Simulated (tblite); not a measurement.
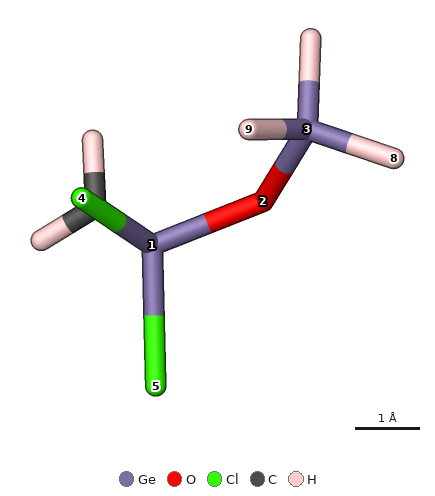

Figure 1. The structure as given in the input (stick view, seen at a tilt; atoms are numbered from 1 in the order of the input). Sticks mark near contacts. Bond lengths as drawn: Cl–Ge 2.20 to 2.21 Å, C–Ge 1.93 Å, C–H 1.04 to 1.06 Å, Ge–H 1.48 to 1.51 Å and Ge–O 1.85 to 1.87 Å.

## CH5Cl2Ge2O: geometry relaxation

System: CH5Cl2Ge2O, multiplicity 2.
Method: GFN2-xTB geometry optimisation, gas phase (tblite 0.8.0).

### Input file
```
{"job": {"kind": "relax", "xc": "GFN2-xTB", "basis": "xTB"}, "charge": 0, "multiplicity": 2}
Ge     0.688695    -1.999729    -0.206164
O      0.406459    -0.365964    -1.067047
Ge     1.072100     1.280195    -0.540533
Cl     1.981257    -1.663934     1.556427
Cl     1.661289    -3.424262    -1.579131
C     -1.001251    -2.722476     0.376018
H     -0.015207     2.085175     0.138243
H      1.611686     2.011859    -1.712782
H      2.177731     1.064040     0.472186
H     -1.018842    -3.734376     0.614579
H     -1.593167    -2.110928     1.005661
```

The first line tells a small driver script what to run in tblite; the rest is the geometry in Å.

Hardware: 1 CPU thread, shared host.

Command:
```bash
OMP_NUM_THREADS=1 python <driver script> task.json out
```

### Log
```
step      E/eV     max force
  0    -591.72614    1.439
  1    -591.82996    1.077
  2    -591.94801    0.685
  3    -591.99224    0.744
  4    -592.03299    0.740
  5    -592.06654    0.501
  6    -592.08168    0.296
  7    -592.09320    0.309
  8    -592.10919    0.545
  9    -592.12670    0.574
 10    -592.13804    0.321
 11    -592.14456    0.187
 12    -592.14935    0.238
 13    -592.15534    0.366
 14    -592.16257    0.378
 15    -592.16811    0.235
 16    -592.17108    0.174
 17    -592.17327    0.185
 18    -592.17655    0.213
 19    -592.18039    0.192
 20    -592.18344    0.132
 21    -592.18546    0.121
 22    -592.18759    0.158
 23    -592.19101    0.269
 24    -592.19613    0.326
 25    -592.20070    0.243
 26    -592.20296    0.102
 27    -592.20415    0.097
 28    -592.20509    0.105
 29    -592.20647    0.144
 30    -592.20807    0.133
 31    -592.20933    0.106
 32    -592.20997    0.055
 33    -592.21029    0.049
 34    -592.21056    0.042
 35    -592.21090    0.057
 36    -592.21133    0.060
 37    -592.21176    0.060
 38    -592.21205    0.038
 39    -592.21219    0.028
 40    -592.21227    0.025
 41    -592.21238    0.034
 42    -592.21255    0.047
 43    -592.21284    0.059
 44    -592.21326    0.081
 45    -592.21369    0.076
 46    -592.21404    0.044
 47    -592.21432    0.047
 48    -592.21458    0.060
 49    -592.21486    0.061
 50    -592.21512    0.042
 51    -592.21531    0.041
 52    -592.21543    0.028
 53    -592.21554    0.034
 54    -592.21566    0.033
 55    -592.21582    0.037
 56    -592.21596    0.037
 57    -592.21611    0.038
 58    -592.21626    0.049
 59    -592.21647    0.051
 60    -592.21683    0.074
 61    -592.21752    0.114
 62    -592.21859    0.143
 63    -592.21985    0.109
 64    -592.21990    0.142
 65    -592.22160    0.086
 66    -592.22228    0.069
 67    -592.22326    0.067
 68    -592.22426    0.070
 69    -592.22591    0.072
 70    -592.22743    0.080
 71    -592.22847    0.076
 72    -592.22875    0.098
 73    -592.22930    0.062
 74    -592.22975    0.056
 75    -592.23028    0.035
 76    -592.23058    0.041
 77    -592.23075    0.043
 78    -592.23097    0.041
 79    -592.23127    0.042
 80    -592.23170    0.063
 81    -592.23209    0.060
 82    -592.23229    0.033
 83    -592.23238    0.024
 84    -592.23247    0.022
 85    -592.23260    0.032
 86    -592.23279    0.045
 87    -592.23304    0.050
 88    -592.23333    0.045
 89    -592.23358    0.041
 90    -592.23374    0.034
 91    -592.23385    0.031
 92    -592.23393    0.020
 93    -592.23399    0.021
 94    -592.23402    0.017
 95    -592.23404    0.012
 96    -592.23406    0.013
 97    -592.23408    0.012
 98    -592.23410    0.015
 99    -592.23413    0.016
100    -592.23416    0.012
101    -592.23418    0.011
102    -592.23420    0.007
```

### Trajectory as extended XYZ (Å, eV, eV/Å), 19 of the 27 frames kept, from step=0 to step=102
```
11
Properties=species:S:1:pos:R:3:forces:R:3 step=0 energy=-591.72614
Ge    0.6887   -1.9997   -0.2062    0.5310   0.3760  -0.7930
O     0.4065   -0.3660   -1.0670    0.7640   0.0830   0.9770
Ge    1.0721    1.2802   -0.5405   -0.1680  -0.7730   0.3560
Cl    1.9813   -1.6639    1.5564   -0.4090  -0.1550  -0.6350
Cl    1.6613   -3.4243   -1.5791   -0.3980   0.8490   0.6610
C    -1.0013   -2.7225    0.3760    0.5530   0.9900  -0.1800
H    -0.0152    2.0852    0.1382   -0.0750  -0.2620  -0.1740
H     1.6117    2.0119   -1.7128   -0.0510  -0.1180  -0.3660
H     2.1777    1.0640    0.4722   -0.1330  -0.0350  -0.1820
H    -1.0188   -3.7344    0.6146   -0.0820  -1.4330   0.1050
H    -1.5932   -2.1109    1.0057   -0.5330   0.4780   0.2320
11
Properties=species:S:1:pos:R:3:forces:R:3 step=4 energy=-592.03299
Ge    0.7158   -1.9626   -0.2569   -0.5210  -0.0720   0.5200
O     0.4900   -0.3632   -0.9678    0.0830  -0.0230  -0.0210
Ge    1.0685    1.2342   -0.5217    0.2120   0.3980  -0.0190
Cl    1.9382   -1.6827    1.4811    0.0400  -0.0570  -0.0960
Cl    1.6281   -3.3325   -1.5221    0.1570   0.0840  -0.2440
C    -0.9602   -2.6989    0.4082    0.1340  -0.0770   0.2220
H    -0.0284    2.0461    0.1159   -0.1390  -0.2350  -0.0920
H     1.5921    1.9757   -1.7362   -0.1850  -0.3530   0.0050
H     2.1729    1.0577    0.4607    0.1440  -0.0020   0.0950
H    -1.0223   -3.7709    0.5957    0.0220   0.4270  -0.1820
H    -1.6240   -2.0832    1.0005    0.0530  -0.0890  -0.1890
11
Properties=species:S:1:pos:R:3:forces:R:3 step=12 energy=-592.14935
Ge    0.6984   -1.9421   -0.2054   -0.0670  -0.0900   0.2100
O     0.5494   -0.3530   -0.9194   -0.0030  -0.0910   0.0620
Ge    1.1144    1.2546   -0.4859   -0.0280  -0.0340  -0.0450
Cl    1.9862   -1.7175    1.4801    0.0550  -0.0380   0.0100
Cl    1.6402   -3.2086   -1.5755   -0.0130   0.0540  -0.0660
C    -0.9534   -2.6732    0.4809    0.1180   0.1210  -0.1310
H    -0.0991    1.9410    0.0801    0.0900  -0.0120   0.0160
H     1.5305    1.8361   -1.8049    0.0030  -0.0350   0.0630
H     2.2393    1.0913    0.5002   -0.0970   0.1410  -0.0910
H    -1.0410   -3.7442    0.5367   -0.0930   0.0720   0.0270
H    -1.6942   -2.0649    0.9706    0.0350  -0.0870  -0.0550
11
Properties=species:S:1:pos:R:3:forces:R:3 step=16 energy=-592.17108
Ge    0.7228   -1.9513   -0.1607    0.0040  -0.0830   0.0270
O     0.5579   -0.3771   -0.8868    0.0110  -0.0180   0.0840
Ge    1.1089    1.2341   -0.4929   -0.0140   0.0470   0.0220
Cl    2.0309   -1.7399    1.5029    0.0350  -0.0450   0.0040
Cl    1.6332   -3.1519   -1.6090   -0.0040  -0.0190   0.0070
C    -0.9516   -2.6530    0.4669   -0.0690  -0.0750   0.0380
H    -0.0956    1.9120    0.0793   -0.0210   0.0600   0.0270
H     1.5176    1.7886   -1.8144    0.0200   0.0290  -0.0640
H     2.2377    1.1507    0.4915   -0.0280   0.0420  -0.0410
H    -1.0759   -3.7176    0.5283    0.0230  -0.0990  -0.0540
H    -1.7152   -2.0749    0.9525    0.0420   0.1610  -0.0500
11
Properties=species:S:1:pos:R:3:forces:R:3 step=24 energy=-592.19613
Ge    0.7605   -1.9967   -0.1008    0.0060  -0.0930   0.1200
O     0.5798   -0.3960   -0.7465   -0.0900  -0.0010  -0.0530
Ge    1.0859    1.2470   -0.5064    0.1090   0.1200   0.2820
Cl    2.1168   -1.8346    1.5307   -0.0350  -0.0740  -0.0570
Cl    1.6267   -3.1155   -1.6389    0.0280  -0.0650  -0.0010
C    -0.9504   -2.6723    0.4798    0.1010   0.1130  -0.0500
H    -0.1194    1.9309    0.0792    0.0510   0.0160  -0.0870
H     1.4837    1.7295   -1.8618   -0.0470   0.0080  -0.0570
H     2.2422    1.2640    0.4655   -0.0990   0.0240  -0.1000
H    -1.1525   -3.7264    0.4884   -0.0100  -0.0190   0.0070
H    -1.7026   -2.0103    0.8683   -0.0130  -0.0290  -0.0040
11
Properties=species:S:1:pos:R:3:forces:R:3 step=28 energy=-592.20509
Ge    0.7825   -2.0162   -0.0781   -0.0190   0.0260  -0.0400
O     0.5748   -0.3936   -0.6858   -0.0060  -0.0050   0.0210
Ge    1.0835    1.2650   -0.4927   -0.0350  -0.0620  -0.0780
Cl    2.1468   -1.8929    1.5350    0.0220  -0.0530   0.0040
Cl    1.6292   -3.1252   -1.6424    0.0100  -0.0060   0.0300
C    -0.9357   -2.6763    0.4825   -0.0400   0.0280  -0.0140
H    -0.1257    1.9542    0.0637    0.0060   0.0370  -0.0300
H     1.4548    1.7081   -1.8779   -0.0510  -0.0190   0.0600
H     2.2427    1.3119    0.4502    0.0550   0.0220   0.0470
H    -1.1906   -3.7205    0.4760    0.0840   0.0060  -0.0160
H    -1.6914   -1.9950    0.8269   -0.0250   0.0260   0.0140
11
Properties=species:S:1:pos:R:3:forces:R:3 step=36 energy=-592.21133
Ge    0.7956   -2.0313   -0.0521    0.0560   0.0040   0.0120
O     0.5813   -0.3955   -0.5990   -0.0050   0.0290  -0.0100
Ge    1.0756    1.2675   -0.4886   -0.0090   0.0460  -0.0380
Cl    2.1931   -1.9903    1.5388   -0.0250  -0.0270  -0.0060
Cl    1.6337   -3.1159   -1.6398   -0.0060   0.0030  -0.0020
C    -0.9392   -2.6629    0.4757    0.0020   0.0020  -0.0160
H    -0.1337    1.9825    0.0396    0.0110  -0.0080  -0.0030
H     1.4083    1.6625   -1.8961    0.0010  -0.0150   0.0240
H     2.2483    1.3794    0.4387    0.0080   0.0000   0.0020
H    -1.1932   -3.7052    0.4540    0.0070  -0.0450   0.0160
H    -1.6992   -1.9713    0.7861   -0.0410   0.0110   0.0200
11
Properties=species:S:1:pos:R:3:forces:R:3 step=40 energy=-592.21227
Ge    0.7987   -2.0279   -0.0503   -0.0240   0.0060   0.0000
O     0.5844   -0.3887   -0.5901    0.0000  -0.0070  -0.0030
Ge    1.0743    1.2761   -0.4917    0.0090  -0.0070   0.0120
Cl    2.1944   -2.0128    1.5398   -0.0140  -0.0100   0.0110
Cl    1.6343   -3.1155   -1.6376   -0.0080   0.0130  -0.0090
C    -0.9423   -2.6586    0.4682    0.0020  -0.0110   0.0060
H    -0.1344    1.9879    0.0386    0.0010   0.0060  -0.0080
H     1.4060    1.6550   -1.9006    0.0080   0.0130  -0.0100
H     2.2469    1.3842    0.4364    0.0100   0.0200  -0.0040
H    -1.1835   -3.7054    0.4576    0.0050  -0.0080   0.0130
H    -1.7081   -1.9748    0.7872    0.0110  -0.0140  -0.0070
11
Properties=species:S:1:pos:R:3:forces:R:3 step=48 energy=-592.21458
Ge    0.7951   -2.0304   -0.0350   -0.0210   0.0280  -0.0060
O     0.6012   -0.3770   -0.5381    0.0070  -0.0090   0.0410
Ge    1.0822    1.2922   -0.4979   -0.0100   0.0130  -0.0150
Cl    2.1815   -2.1019    1.5605   -0.0030   0.0200   0.0080
Cl    1.6170   -3.0724   -1.6553    0.0230  -0.0260  -0.0490
C    -0.9457   -2.6719    0.4653   -0.0050   0.0080   0.0090
H    -0.1325    2.0069    0.0177    0.0120   0.0020  -0.0130
H     1.4029    1.6375   -1.9213   -0.0030  -0.0080   0.0240
H     2.2608    1.4536    0.4164    0.0060  -0.0120  -0.0020
H    -1.1673   -3.7228    0.4818    0.0030  -0.0100   0.0080
H    -1.7245   -1.9943    0.7633   -0.0090  -0.0060  -0.0040
11
Properties=species:S:1:pos:R:3:forces:R:3 step=52 energy=-592.21543
Ge    0.7960   -2.0343   -0.0262    0.0080  -0.0140   0.0010
O     0.6168   -0.3687   -0.4803   -0.0210   0.0020   0.0140
Ge    1.0855    1.3034   -0.5007    0.0020  -0.0170   0.0210
Cl    2.1803   -2.1541    1.5693   -0.0070   0.0150  -0.0110
Cl    1.6126   -3.0493   -1.6748   -0.0050   0.0090   0.0020
C    -0.9470   -2.6771    0.4701    0.0010   0.0060  -0.0220
H    -0.1326    2.0185    0.0000   -0.0100   0.0160   0.0030
H     1.3925    1.6158   -1.9324    0.0120  -0.0090  -0.0160
H     2.2682    1.4957    0.4017    0.0080  -0.0060  -0.0030
H    -1.1641   -3.7292    0.4907    0.0090   0.0000   0.0120
H    -1.7374   -2.0011    0.7400    0.0030  -0.0030  -0.0010
11
Properties=species:S:1:pos:R:3:forces:R:3 step=56 energy=-592.21596
Ge    0.7948   -2.0360   -0.0296   -0.0120   0.0100  -0.0070
O     0.6112   -0.3668   -0.4693   -0.0200   0.0020   0.0030
Ge    1.0861    1.3024   -0.4989    0.0010   0.0250  -0.0270
Cl    2.1720   -2.1544    1.5705    0.0100   0.0040  -0.0040
Cl    1.6111   -3.0460   -1.6817   -0.0020   0.0180   0.0110
C    -0.9487   -2.6790    0.4623   -0.0110  -0.0100   0.0010
H    -0.1303    2.0276   -0.0034    0.0090  -0.0040  -0.0020
H     1.3983    1.6148   -1.9330   -0.0040  -0.0270   0.0220
H     2.2721    1.4980    0.3982    0.0080  -0.0110   0.0100
H    -1.1546   -3.7329    0.5024   -0.0010  -0.0020   0.0060
H    -1.7413   -2.0080    0.7399    0.0200  -0.0050  -0.0140
11
Properties=species:S:1:pos:R:3:forces:R:3 step=64 energy=-592.21990
Ge    0.7844   -2.0233    0.0152    0.0780   0.0170  -0.0070
O     0.5617   -0.3075   -0.1625    0.0510   0.0360  -0.0380
Ge    1.1043    1.3171   -0.4962   -0.0260  -0.1370  -0.0300
Cl    2.1977   -2.3125    1.5648   -0.0390  -0.0120  -0.0460
Cl    1.5873   -2.8456   -1.7581   -0.0130   0.0690   0.0550
C    -0.9583   -2.7208    0.4225   -0.0110   0.0150   0.0870
H    -0.0993    2.1006   -0.0839   -0.0260   0.0730   0.0030
H     1.3798    1.3992   -1.9727    0.0210   0.0010   0.0710
H     2.3142    1.6283    0.3414   -0.0310  -0.0540  -0.0430
H    -1.1245   -3.7710    0.5873    0.0030   0.0610  -0.0320
H    -1.7765   -2.0450    0.5995   -0.0060  -0.0700  -0.0190
11
Properties=species:S:1:pos:R:3:forces:R:3 step=68 energy=-592.22426
Ge    0.7832   -2.0184    0.0235    0.0020   0.0570   0.0300
O     0.5754   -0.2969   -0.1117    0.0100  -0.0110  -0.0380
Ge    1.1062    1.3129   -0.5014   -0.0630  -0.0300  -0.0050
Cl    2.1893   -2.3545    1.5601    0.0110  -0.0200   0.0000
Cl    1.5799   -2.7896   -1.7692    0.0020   0.0290  -0.0020
C    -0.9575   -2.7201    0.4343   -0.0040  -0.0470   0.0460
H    -0.0942    2.1138   -0.1002    0.0080   0.0330  -0.0250
H     1.3812    1.3639   -1.9785    0.0110  -0.0060   0.0530
H     2.3147    1.6481    0.3237    0.0120  -0.0440  -0.0200
H    -1.1088   -3.7730    0.5988    0.0050   0.0580  -0.0260
H    -1.7986   -2.0665    0.5780    0.0050  -0.0190  -0.0130
11
Properties=species:S:1:pos:R:3:forces:R:3 step=76 energy=-592.23058
Ge    0.7703   -1.9893    0.0483    0.0090   0.0260   0.0090
O     0.5191   -0.2686   -0.0217   -0.0060  -0.0110   0.0170
Ge    1.1015    1.2995   -0.4958    0.0060  -0.0120  -0.0120
Cl    2.2016   -2.3873    1.5423    0.0100   0.0040   0.0060
Cl    1.5685   -2.6425   -1.7937   -0.0120   0.0020   0.0000
C    -0.9523   -2.7359    0.4502   -0.0080  -0.0040   0.0010
H    -0.0671    2.1693   -0.1513    0.0190   0.0060  -0.0120
H     1.3975    1.2484   -1.9640   -0.0100   0.0240  -0.0320
H     2.3333    1.6227    0.2966   -0.0060  -0.0130   0.0280
H    -1.0783   -3.7869    0.6320   -0.0010  -0.0110  -0.0050
H    -1.8232   -2.1098    0.5145   -0.0020  -0.0100   0.0000
11
Properties=species:S:1:pos:R:3:forces:R:3 step=80 energy=-592.23170
Ge    0.7649   -1.9765    0.0527   -0.0190  -0.0460   0.0390
O     0.4856   -0.2611   -0.0077   -0.0030   0.0330  -0.0030
Ge    1.1033    1.2906   -0.4966    0.0110   0.0100  -0.0080
Cl    2.2077   -2.3657    1.5425   -0.0180   0.0090  -0.0300
Cl    1.5582   -2.6008   -1.8013   -0.0010  -0.0070   0.0050
C    -0.9506   -2.7482    0.4501    0.0190  -0.0060   0.0070
H    -0.0481    2.1901   -0.1695    0.0240  -0.0060  -0.0030
H     1.4089    1.2320   -1.9636   -0.0130   0.0050  -0.0170
H     2.3373    1.5866    0.3029   -0.0080   0.0030   0.0230
H    -1.0691   -3.7985    0.6455    0.0150   0.0160  -0.0140
H    -1.8273   -2.1290    0.5024   -0.0080  -0.0120   0.0000
11
Properties=species:S:1:pos:R:3:forces:R:3 step=88 energy=-592.23333
Ge    0.7476   -1.9686    0.0415   -0.0060  -0.0030  -0.0440
O     0.4439   -0.2582   -0.0848   -0.0040  -0.0010   0.0070
Ge    1.1118    1.2953   -0.4999   -0.0180   0.0110  -0.0390
Cl    2.1925   -2.2944    1.5397    0.0200   0.0090   0.0140
Cl    1.5544   -2.6465   -1.7888   -0.0060   0.0000   0.0130
C    -0.9499   -2.7617    0.4596   -0.0040   0.0270   0.0090
H    -0.0218    2.2151   -0.1607    0.0330  -0.0220  -0.0010
H     1.4358    1.2879   -1.9674   -0.0050  -0.0040   0.0350
H     2.3336    1.5207    0.3386    0.0090   0.0200   0.0100
H    -1.0438   -3.8157    0.6444   -0.0150   0.0010  -0.0050
H    -1.8335   -2.1544    0.5354   -0.0040  -0.0380   0.0010
11
Properties=species:S:1:pos:R:3:forces:R:3 step=92 energy=-592.23393
Ge    0.7405   -1.9649    0.0335   -0.0070   0.0100   0.0070
O     0.4255   -0.2567   -0.1044    0.0060  -0.0020  -0.0040
Ge    1.1153    1.2926   -0.5016    0.0100  -0.0020   0.0150
Cl    2.1915   -2.2603    1.5347    0.0080   0.0030   0.0030
Cl    1.5539   -2.6545   -1.7873   -0.0060  -0.0060  -0.0040
C    -0.9501   -2.7649    0.4681    0.0010  -0.0170  -0.0100
H    -0.0063    2.2189   -0.1557   -0.0110   0.0090  -0.0010
H     1.4473    1.2941   -1.9642    0.0040  -0.0040  -0.0010
H     2.3326    1.5051    0.3491    0.0010   0.0030  -0.0070
H    -1.0392   -3.8219    0.6425   -0.0030   0.0190  -0.0030
H    -1.8403   -2.1679    0.5426   -0.0050  -0.0130   0.0040
11
Properties=species:S:1:pos:R:3:forces:R:3 step=100 energy=-592.23416
Ge    0.7350   -1.9602    0.0346    0.0030  -0.0050  -0.0050
O     0.4225   -0.2523   -0.1051   -0.0070  -0.0030   0.0050
Ge    1.1194    1.2944   -0.5000    0.0020   0.0030  -0.0100
Cl    2.1915   -2.2498    1.5321    0.0020  -0.0020   0.0020
Cl    1.5455   -2.6522   -1.7879   -0.0080  -0.0020   0.0050
C    -0.9519   -2.7704    0.4666   -0.0070  -0.0050   0.0030
H    -0.0001    2.2264   -0.1599   -0.0050   0.0020   0.0000
H     1.4541    1.2900   -1.9626    0.0040   0.0010   0.0070
H     2.3363    1.5044    0.3512    0.0030   0.0010   0.0000
H    -1.0331   -3.8271    0.6447    0.0090   0.0050  -0.0050
H    -1.8485   -2.1835    0.5438    0.0040   0.0030  -0.0020
11
Properties=species:S:1:pos:R:3:forces:R:3 step=102 energy=-592.23420
Ge    0.7347   -1.9601    0.0370    0.0000   0.0060  -0.0030
O     0.4240   -0.2509   -0.0986   -0.0050  -0.0030   0.0030
Ge    1.1197    1.2952   -0.5003   -0.0030  -0.0010   0.0030
Cl    2.1930   -2.2546    1.5314    0.0010  -0.0020   0.0040
Cl    1.5424   -2.6484   -1.7878   -0.0060  -0.0030   0.0000
C    -0.9526   -2.7714    0.4667    0.0040   0.0000   0.0010
H     0.0003    2.2289   -0.1627   -0.0010  -0.0040  -0.0010
H     1.4538    1.2856   -1.9624    0.0050   0.0010  -0.0020
H     2.3372    1.5091    0.3495    0.0010   0.0000  -0.0010
H    -1.0319   -3.8282    0.6443    0.0050   0.0030  -0.0040
H    -1.8500   -2.1855    0.5403   -0.0010   0.0030   0.0000
```

### Summary

| quantity | value |
| --- | --- |
| outcome | converged |
| total energy | −592.2342 eV |
| wall time | 2.7 s |
| peak memory | 0.18 GiB |

Hardware used: one thread of Arm Neoverse V2. The machine was shared with other jobs.
